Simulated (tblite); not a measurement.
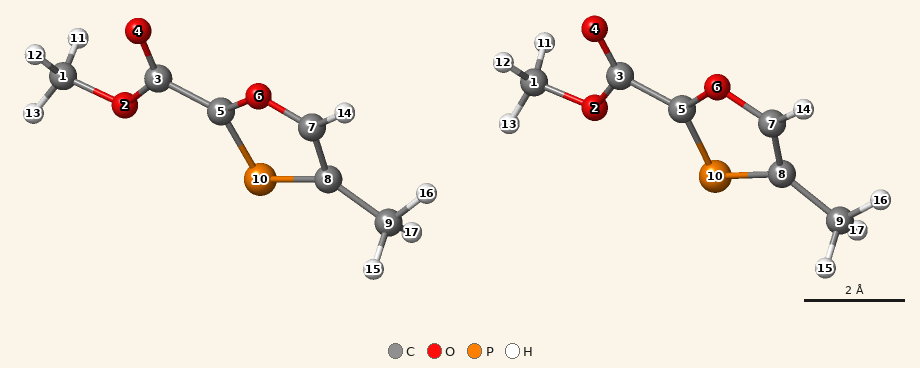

Two geometries of C$_{6}$H$_{7}$O$_{3}$P, drawn at one scale. One is the start of a relaxation, the other its converged end. The picture is a ball-and-stick view, seen from a free direction.

Theory: GFN2-xTB geometry optimisation, gas phase in tblite. 

### Which geometry has the lower energy?

The right one is the relaxed one. The energy falls by 1.247 eV in 48 geometry steps. The atom that moves furthest after the best rigid fit is H13 (0.39 Å). By element the largest moves are H 0.39 Å, C 0.26 Å, O 0.25 Å, P 0.12 Å. Among the contacts that change: C5–O6 1.252 → 1.344 Å, O6–C7 1.268 → 1.328 Å, O2–C3 1.396 → 1.350 Å, C9–H16 1.126 → 1.088 Å. Bond angles that change, for instance: C5–O6–C7 123.2° → 110.7°, O6–C5–P10 104.1° → 115.9°, C7–C8–P10 101.6° → 110.0°. The run took 1.2 s on 1 thread of AMD EPYC (shared host).
